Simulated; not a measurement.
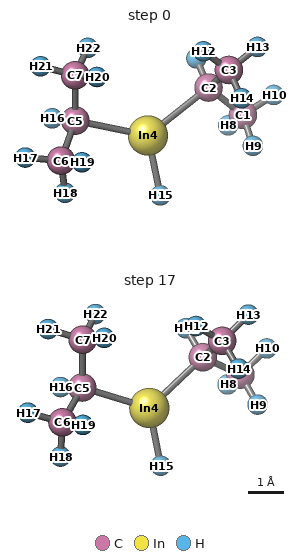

The structure of C$_{6}$H$_{15}$In before (top) and after (bottom) a relaxation, at one scale.

Style: ball-and-stick. Shown at a tilt.

The start comes from GFN2-xTB.

Computed with RKS PBE0-D4/def2-TZVP. (force threshold 0.005 eV/Å; at most 150 steps)

**Summarise the run.**

Over 16 accepted moves (17 points after the start) the energy falls by 4.94 kcal/mol. Largest force component: 0.89 eV/Å at the start, 0.0046 eV/Å at the end. The line search rejected the trial step at point 15 of the run, counted from 0. The forces were under the threshold at step 9 (counted from 0), but the run went on from there. The largest moves after the best rigid fit, 0.40 Å, are those of H10 and H12. By element the largest moves are H 0.40 Å, C 0.28 Å, In 0.22 Å. Among the contacts that change: In4–C5 2.306 → 2.188 Å, C2–In4 2.303 → 2.188 Å, In4–H15 1.808 → 1.745 Å, C1–H10 1.093 → 1.099 Å. Bond angles that change, for instance: C2–In4–C5 131.2° → 120.8°, C1–C2–In4 106.8° → 112.9°, C2–In4–H15 114.2° → 119.6°.

Time and hardware: the PBE0-D4/def2-TZVP relaxation behind this (22 atoms in its input) took 47 s (wall time) on one NVIDIA H100 GPU, with 4 threads (processor not recorded). The GPU was shared, so the time is rough. The program was a development build.
